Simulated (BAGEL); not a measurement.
**OH− (hydroxide) at FCI/STO-3G (density fitting with qzvpp-jkfit)**

Aim: the energy change on altering one bond length of OH− (hydroxide) at FCI/STO-3G (density fitting with qzvpp-jkfit), from 2 runs. 

Program for the calculation: BAGEL 1.2.2.

## 1. Starting point

The species is OH− (2 atoms), meant as a singlet with charge -1. SMILES: `[OH-]`. Geometry: relaxed at PBE0-D4/def2-TZVPD.

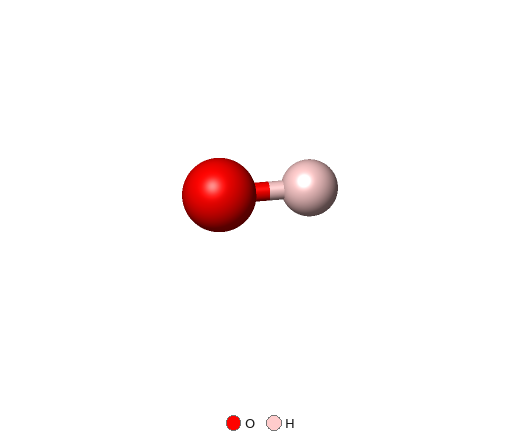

The structure, seen from a chosen angle (oxygen red, hydrogen pink).

## 2. The energy at FCI/STO-3G (density fitting with qzvpp-jkfit)

Contents of fci.json:

```json
{ "bagel": [

{
  "title": "molecule",
  "basis": "sto-3g",
  "df_basis": "qzvpp-jkfit",
  "angstrom": true,
  "geometry": [
    { "atom": "O", "xyz": [    0.411800,   -0.131800,    0.212500 ] },
    { "atom": "H", "xyz": [   -0.411800,    0.131800,   -0.212500 ] }
  ]
},
{ "title": "hf", "charge": -1 },
{ "title": "fci", "nstate": 1, "charge": -1, "ncore": 1 }

]}
```

The run is started by

```bash
$ BAGEL_NUM_THREADS=1 BAGEL fci.json > fci.out
```

Log:

```text
* using 1 threads per process

  ===============================================================
  ===============================================================

  *** Geometry ***

  { "atom" : "O", "xyz" : [      0.778189,     -0.249066,      0.401567 ] },
  { "atom" : "H", "xyz" : [     -0.778189,      0.249066,     -0.401567 ] },

  Number of auxiliary basis functions:       95

  Since a DF basis is specified, we compute 2- and 3-index integrals:
    o Being stored without compression. Storage requirement is 0.000 GB

  Number of basis functions:        6
  Number of electrons      :        9

    * METHOD: MOLECULE                             0.02

  *** RHF ***

  === Nuclear Repulsion ===
     4.3935670399

      * DIIS with orbital gradients will be used.

  === RHF iteration (sto-3g) ===
      0        -73.93647444          0.09589608           0.00
      1        -74.05496732          0.00945665           0.00
      2        -74.05629924          0.00065619           0.00
      3        -74.05630792          0.00006572           0.00
      4        -74.05630799          0.00000049           0.00
      5        -74.05630799          0.00000000           0.00
    * SCF iteration converged.

    * Permanent dipole moment:
           (    0.100879,    -0.032287,     0.052056) a.u.

    * METHOD: HF                                   0.02

  ---------------------------
        FCI calculation
  ---------------------------

  Performs exactly the same way as Knowles & Handy 1984 CPL

  o alpha-beta strings
      length:            10
  o size of the space
      determinant space:  25
      spin-adapted space: 15

  o single displacement lists (alpha)
      length:            40
  o single displacement lists (beta)
      length:            40

     guess   0:   closed 1111.                open .....

  === FCI iteration ===

      0  0       -74.05630799     4.15e-02      0.00
      1  0       -74.07990207     5.18e-03      0.00
      2  0       -74.08025528     6.33e-04      0.00
      3  0       -74.08026118     8.01e-05      0.00
      4  0       -74.08026132     4.06e-06      0.00
      5  0       -74.08026132     5.17e-07      0.00
      6  0 *     -74.08026132     5.42e-15      0.00

     * ci vector, state   0, <S^2> = -0.0000
       2222.     0.9928610026
       2.222    -0.1010039847

    * METHOD: FCI                                  0.00

  ===============================================================
```

Run time: 0.16 s. Hardware: 1 thread of Arm Neoverse V1, shared host.

## 3. The distorted shape, same level

Contents of input.json:

```json
{ "bagel": [

{
  "title": "molecule",
  "basis": "sto-3g",
  "df_basis": "qzvpp-jkfit",
  "angstrom": "true",
  "geometry": [
    { "atom": "O", "xyz": [       0.823580,      -0.263594,       0.424990 ] },
    { "atom": "H", "xyz": [      -0.411800,       0.131800,      -0.212500 ] }
  ]
},

{
  "title": "hf",
  "charge": -1
},

{
  "title": "fci",
  "nstate": 1,
  "charge": -1,
  "ncore": 1
}

]}
```

The run is started by

```bash
$ BAGEL_NUM_THREADS=1 BAGEL input.json > input.out
```

Log:

```text
* using 1 threads per process

  ===============================================================
  ===============================================================

  *** Geometry ***

  { "atom" : "O", "xyz" : [      1.556341,     -0.498120,      0.803115 ] },
  { "atom" : "H", "xyz" : [     -0.778189,      0.249066,     -0.401567 ] },

  Number of auxiliary basis functions:       95

  Since a DF basis is specified, we compute 2- and 3-index integrals:
    o Being stored without compression. Storage requirement is 0.000 GB

  Number of basis functions:        6
  Number of electrons      :        9

    * METHOD: MOLECULE                             0.02

  *** RHF ***

  === Nuclear Repulsion ===
     2.9290916036

      * DIIS with orbital gradients will be used.

  === RHF iteration (sto-3g) ===
      0        -73.74394566          0.14484512           0.00
      1        -74.01416516          0.01295417           0.00
      2        -74.01654434          0.00158153           0.00
      3        -74.01658128          0.00021089           0.00
      4        -74.01658167          0.00000825           0.00
      5        -74.01658167          0.00000012           0.00
      6        -74.01658167          0.00000000           0.00
    * SCF iteration converged.

    * Permanent dipole moment:
           (   -0.650911,     0.208330,    -0.335888) a.u.

    * METHOD: HF                                   0.02

  ---------------------------
        FCI calculation
  ---------------------------

  Performs exactly the same way as Knowles & Handy 1984 CPL

  o alpha-beta strings
      length:            10
  o size of the space
      determinant space:  25
      spin-adapted space: 15

  o single displacement lists (alpha)
      length:            40
  o single displacement lists (beta)
      length:            40

     guess   0:   closed 1111.                open .....

  === FCI iteration ===

      0  0       -74.01658167     4.57e-02      0.00
      1  0       -74.05883523     9.07e-03      0.00
      2  0       -74.06223279     2.77e-03      0.00
      3  0       -74.06237984     3.25e-04      0.00
      4  0       -74.06238221     4.69e-06      0.00
      5  0       -74.06238221     9.09e-07      0.00
      6  0 *     -74.06238221     4.09e-15      0.00

     * ci vector, state   0, <S^2> = -0.0000
       2222.     0.9755665022
       2.222    -0.1929668206
       222.2    -0.0512338293
       22.22    -0.0512338293

    * METHOD: FCI                                  0.00

  ===============================================================
```

Run time: 0.16 s. Hardware: 1 thread of Arm Neoverse V1, shared host.

## 4. What came out

Level: FCI/STO-3G (density fitting with qzvpp-jkfit), 1 core orbital frozen.

| quantity | value |
| --- | --- |
| first shape: total energy | -74.08026 Eh |
| distorted shape: total energy | -74.06238 Eh |
| energy change with the O1–H2 bond stretched from 0.964 to 1.445 Å | 0.487 eV |

**Reading.** With the O1–H2 bond stretched from 0.964 to 1.445 Å the energy rises by 0.49 eV (46.9 kJ/mol). The first shape isn't relaxed at this level, so the change isn't measured from a minimum. The minimal basis adds a large error of its own.
